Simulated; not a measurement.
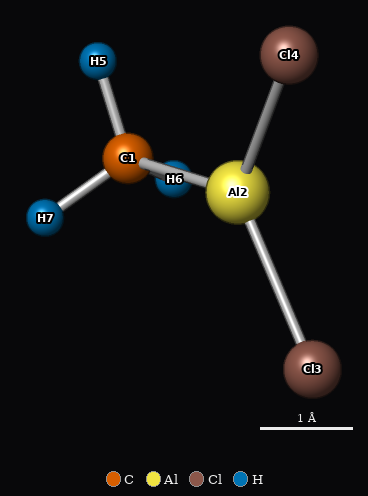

The structure as given in the input (ball-and-stick view, seen at a tilt; atoms are numbered from 1 in the order of the input). Sticks mark near contacts.

## Geometry relaxation, with input and output: CH3AlCl2

- system: CH3AlCl2, SMILES [CH3][Al]([Cl])[Cl]
- method: RHF/def2-TZVP

Figures and captions count atoms from 1; the log counts them from 0 in places.

**Input**
```yaml
crystal:
  periodic: [false, false, false]
  atoms:
    - { symbol: C, position_ang: [-0.17566, 0.940675, -0.167111] }
    - { symbol: Al, position_ang: [0.178415, -0.943184, 0.143627] }
    - { symbol: Cl, position_ang: [1.808183, -1.584927, 1.325317] }
    - { symbol: Cl, position_ang: [-1.037269, -2.463764, -0.677217] }
    - { symbol: H, position_ang: [-1.068006, 1.090569, -0.806366] }
    - { symbol: H, position_ang: [-0.339069, 1.469539, 0.794833] }
    - { symbol: H, position_ang: [0.694606, 1.423194, -0.658783] }
basis:
  gaussian: { orbitals: def2-TZVP }
hamiltonian:
  xc: hf
output:
  forces: true
relax:
  f_tol: 0.003
  max_steps: 120
```

Run on 1 thread of Arm Neoverse N1, 98 GiB of memory available, shared host.

Command:
```bash
dft run input.yaml --threads 1 --pin off --max-ram 2560MiB --backend cpu --events-out ev --progress --plain --runs-dir out
```

**Output**
```
The last accepted step is kept in [file] (removed where the run ends without a failure and the disk answers)
Engine: dft, aarch64-unknown-linux-gnu
Functional definition: HF
  exchange = exact_x
  correlation = 0
1326 factors; their error is unknown
mean field evaluation 1: about -32671.5335 eV, gradient 2.7e1 eV
mean field evaluation 2: about -32673.2049 eV, gradient 1.1e1 eV
mean field evaluation 4: about -32673.5181 eV, gradient 3.7e-1 eV
mean field evaluation 8: about -32673.8976 eV, gradient 4.1e-1 eV
mean field -32673.89766803 eV, -1200.7435921367 hartree, gradient 2.2e-5 eV, S^2 0.000000; 0 other end points of the search recorded, 0 dependent functions left out
the calculation of the forces begins
reference -32673.89766803 eV, -1200.7435921367 hartree; 28, 28 occupied and 132, 132 virtual orbitals, 1326 factors
relax step   1: F+E_penalty+E_count = -32673.89766803 eV  Δ(F+E_penalty+E_count) = +0.000e0 eV  max|allowed force component| = 6.913e-1 eV/Å  Δτ_max = 0.0000 Å  (30 SCF iters, accepted)
these checks for a lower state are left out or cut short: starts, cluster_reference, orbital_swaps, neighbouring_geometries, increment
1326 factors; their error is unknown
mean field evaluation 16: about -32673.5524 eV, gradient 5.4e-3 eV
mean field -32673.93161027 eV, -1200.7448394912 hartree, gradient 2.0e-5 eV, S^2 0.000000; 0 other end points of the search recorded, 0 dependent functions left out
the calculation of the forces begins
reference -32673.93161027 eV, -1200.7448394912 hartree; 28, 28 occupied and 132, 132 virtual orbitals, 1326 factors
relax step   2: F+E_penalty+E_count = -32673.93161027 eV  Δ(F+E_penalty+E_count) = -3.394e-2 eV  max|allowed force component| = 2.210e-1 eV/Å  Δτ_max = 0.0213 Å  (28 SCF iters, accepted)
these checks for a lower state are left out or cut short: starts, cluster_reference, orbital_swaps, neighbouring_geometries, increment
1326 factors; their error is unknown
mean field -32673.93338237 eV, -1200.7449046145 hartree, gradient 2.0e-5 eV, S^2 0.000000; 0 other end points of the search recorded, 0 dependent functions left out
the calculation of the forces begins
reference -32673.93338237 eV, -1200.7449046145 hartree; 28, 28 occupied and 132, 132 virtual orbitals, 1326 factors
relax step   3: F+E_penalty+E_count = -32673.93338237 eV  Δ(F+E_penalty+E_count) = -1.772e-3 eV  max|allowed force component| = 1.671e-2 eV/Å  Δτ_max = 0.0071 Å  (28 SCF iters, accepted)
these checks for a lower state are left out or cut short: starts, cluster_reference, orbital_swaps, neighbouring_geometries, increment
1326 factors; their error is unknown
mean field evaluation 32: about -32673.9334 eV, gradient 2.0e-5 eV
mean field -32673.93339920 eV, -1200.7449052332 hartree, gradient 2.0e-5 eV, S^2 0.000000; 0 other end points of the search recorded, 0 dependent functions left out
the calculation of the forces begins
reference -32673.93339920 eV, -1200.7449052332 hartree; 28, 28 occupied and 132, 132 virtual orbitals, 1326 factors
relax step   4: F+E_penalty+E_count = -32673.93339920 eV  Δ(F+E_penalty+E_count) = -1.683e-5 eV  max|allowed force component| = 5.838e-3 eV/Å  Δτ_max = 0.0018 Å  (29 SCF iters, accepted)
these checks for a lower state are left out or cut short: starts, cluster_reference, orbital_swaps, neighbouring_geometries, increment
1326 factors; their error is unknown
mean field -32673.93340072 eV, -1200.7449052890 hartree, gradient 2.0e-5 eV, S^2 0.000000; 0 other end points of the search recorded, 0 dependent functions left out
the calculation of the forces begins
reference -32673.93340072 eV, -1200.7449052890 hartree; 28, 28 occupied and 132, 132 virtual orbitals, 1326 factors
relax step   5: F+E_penalty+E_count = -32673.93340072 eV  Δ(F+E_penalty+E_count) = -1.518e-6 eV  max|allowed force component| = 3.647e-3 eV/Å  Δτ_max = 0.0021 Å  (29 SCF iters, accepted)
these checks for a lower state are left out or cut short: starts, cluster_reference, orbital_swaps, neighbouring_geometries, increment
1326 factors; their error is unknown
mean field -32673.93340250 eV, -1200.7449053545 hartree, gradient 2.0e-5 eV, S^2 0.000000; 0 other end points of the search recorded, 0 dependent functions left out
the calculation of the forces begins
reference -32673.93340250 eV, -1200.7449053545 hartree; 28, 28 occupied and 132, 132 virtual orbitals, 1326 factors
relax step   6: F+E_penalty+E_count = -32673.93340250 eV  Δ(F+E_penalty+E_count) = -1.783e-6 eV  max|allowed force component| = 4.272e-4 eV/Å  Δτ_max = 0.0008 Å  (29 SCF iters, accepted)
1326 factors; their error is unknown
mean field evaluation 64: about -32671.8989 eV, gradient 2.8e1 eV
```

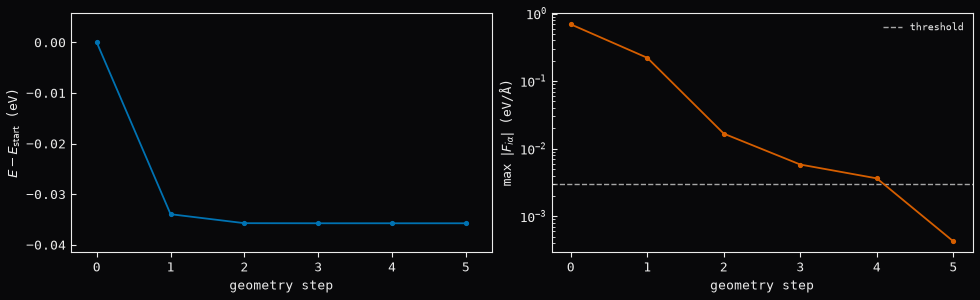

Progress of the relaxation, step by step (the first geometry is step 0 here and step 1 in the log).

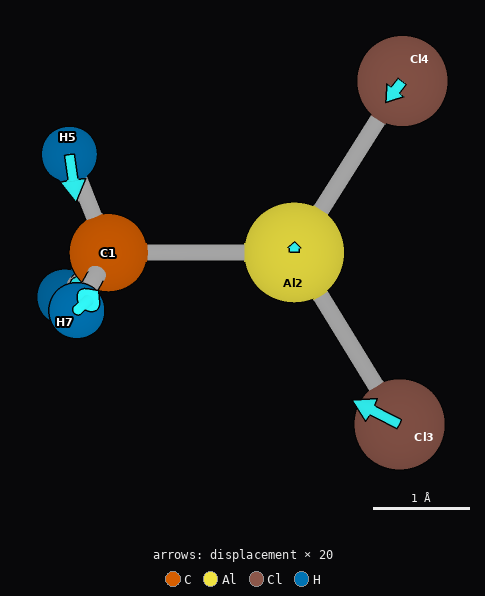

The starting structure with the displacements as teal arrows, magnified 20 times (ball-and-stick view, seen on its broad side). The two geometries are laid on each other by the best rigid fit. The largest move after the best rigid fit is that of Cl3, 0.029 Å. By element the largest moves are Cl 0.029 Å, H 0.026 Å, Al 0.006 Å, C 0.004 Å. Distances before and after: C1–H5 1.108 → 1.084 Å, C1–H6 1.110 → 1.087 Å, Al2–Cl3 2.113 → 2.093 Å. The energy falls by 0.036 eV in 5 geometry steps. Largest force component: 0.69 eV/Å at the start, 0.00043 eV/Å at the end. (Atoms are counted from 1 in the order of the input.)

```
mean field -32673.93340250 eV, -1200.7449053545 hartree, gradient 2.0e-5 eV, S^2 0.000000; 1 other end points of the search recorded, 0 dependent functions left out
the calculation of the forces begins
reference -32673.93340250 eV, -1200.7449053545 hartree; 28, 28 occupied and 132, 132 virtual orbitals, 1326 factors
Total energy: -32673.93340250 eV, -1200.7449053545 hartree
Atom 0 at    -0.174851     0.937050    -0.166617 Å, force     0.000059    -0.000383     0.000183 eV/Å
Atom 1 at     0.173803    -0.944796     0.140145 Å, force     0.000137     0.000427    -0.000167 eV/Å
Atom 2 at     1.792973    -1.563404     1.314052 Å, force    -0.000053    -0.000019     0.000024 eV/Å
Atom 3 at    -1.029763    -2.452142    -0.672045 Å, force    -0.000057     0.000007     0.000023 eV/Å
Atom 4 at    -1.046850     1.093203    -0.791421 Å, force    -0.000031     0.000008    -0.000021 eV/Å
Atom 5 at    -0.332675     1.453411     0.776414 Å, force    -0.000090     0.000029     0.000042 eV/Å
Atom 6 at     0.678563     1.408780    -0.646228 Å, force     0.000035    -0.000070    -0.000083 eV/Å
Dipole moment:    -0.081569     0.411745    -0.070788 e Å
```

**Trajectory as extended XYZ (Å, eV, eV/Å), 6 frames, from step=1 to step=6**
```
7
Properties=species:S:1:pos:R:3:forces:R:3 step=1 energy=-32673.89767
C    -0.1757    0.9407   -0.1671   -0.1092   0.6488  -0.0996
Al    0.1784   -0.9432    0.1436    0.0400  -0.2806   0.0368
Cl    1.8082   -1.5849    1.3253   -0.2649   0.1211  -0.1923
Cl   -1.0373   -2.4638   -0.6772    0.1956   0.2469   0.1323
H    -1.0680    1.0906   -0.8064    0.6578  -0.0767   0.4694
H    -0.3391    1.4695    0.7948    0.1097  -0.3464  -0.6913
H     0.6946    1.4232   -0.6588   -0.6291  -0.3130   0.3447
7
Properties=species:S:1:pos:R:3:forces:R:3 step=2 energy=-32673.93161
C    -0.1740    0.9362   -0.1659   -0.0410   0.2210  -0.0373
Al    0.1758   -0.9453    0.1417    0.0037  -0.0370   0.0035
Cl    1.7946   -1.5718    1.3154   -0.0273   0.0183  -0.0198
Cl   -1.0296   -2.4539   -0.6720    0.0228   0.0351   0.0153
H    -1.0507    1.0912   -0.7941    0.1529  -0.0338   0.1099
H    -0.3350    1.4604    0.7786    0.0293  -0.1056  -0.1549
H     0.6801    1.4153   -0.6494   -0.1405  -0.0981   0.0833
7
Properties=species:S:1:pos:R:3:forces:R:3 step=3 energy=-32673.93338
C    -0.1745    0.9363   -0.1663   -0.0054   0.0167  -0.0047
Al    0.1751   -0.9446    0.1411   -0.0018  -0.0032  -0.0012
Cl    1.7936   -1.5649    1.3145    0.0022  -0.0007   0.0017
Cl   -1.0303   -2.4495   -0.6726   -0.0010  -0.0059  -0.0005
H    -1.0467    1.0911   -0.7912   -0.0019  -0.0038  -0.0011
H    -0.3334    1.4542    0.7755    0.0011  -0.0015   0.0070
H     0.6775    1.4094   -0.6467    0.0068  -0.0016  -0.0011
7
Properties=species:S:1:pos:R:3:forces:R:3 step=4 energy=-32673.93340
C    -0.1746    0.9369   -0.1664   -0.0030   0.0058  -0.0025
Al    0.1743   -0.9445    0.1405   -0.0002  -0.0040  -0.0001
Cl    1.7931   -1.5644    1.3141    0.0013   0.0001   0.0010
Cl   -1.0299   -2.4512   -0.6722    0.0001  -0.0001   0.0001
H    -1.0468    1.0919   -0.7913   -0.0004   0.0005  -0.0002
H    -0.3331    1.4540    0.7761    0.0006  -0.0011   0.0016
H     0.6781    1.4093   -0.6465    0.0016  -0.0012   0.0001
7
Properties=species:S:1:pos:R:3:forces:R:3 step=5 energy=-32673.93340
C    -0.1750    0.9371   -0.1668    0.0030  -0.0014   0.0020
Al    0.1739   -0.9449    0.1401   -0.0036   0.0029  -0.0024
Cl    1.7930   -1.5634    1.3141    0.0008   0.0002   0.0005
Cl   -1.0296   -2.4524   -0.6719    0.0003   0.0001   0.0002
H    -1.0469    1.0940   -0.7915   -0.0009  -0.0025  -0.0005
H    -0.3327    1.4532    0.7765    0.0006   0.0003  -0.0004
H     0.6786    1.4086   -0.6462   -0.0002   0.0004   0.0006
7
Properties=species:S:1:pos:R:3:forces:R:3 step=6 energy=-32673.93340
C    -0.1749    0.9371   -0.1666    0.0001  -0.0004   0.0002
Al    0.1738   -0.9448    0.1401    0.0001   0.0004  -0.0002
Cl    1.7930   -1.5634    1.3141   -0.0001   0.0000   0.0000
Cl   -1.0298   -2.4521   -0.6720   -0.0001   0.0000   0.0000
H    -1.0469    1.0932   -0.7914    0.0000   0.0000   0.0000
H    -0.3327    1.4534    0.7764   -0.0001   0.0000   0.0000
H     0.6786    1.4088   -0.6462    0.0000  -0.0001  -0.0001
```

**Results in brief**

| quantity | value |
| --- | --- |
| outcome | converged |
| total energy | −32673.9334 eV |
| mean-field energy | −32673.9334 eV |
| largest force (length of the vector) at the end | under 0.001 eV/Å |
| wall time | 54 s |
| peak memory | 0.36 GiB |
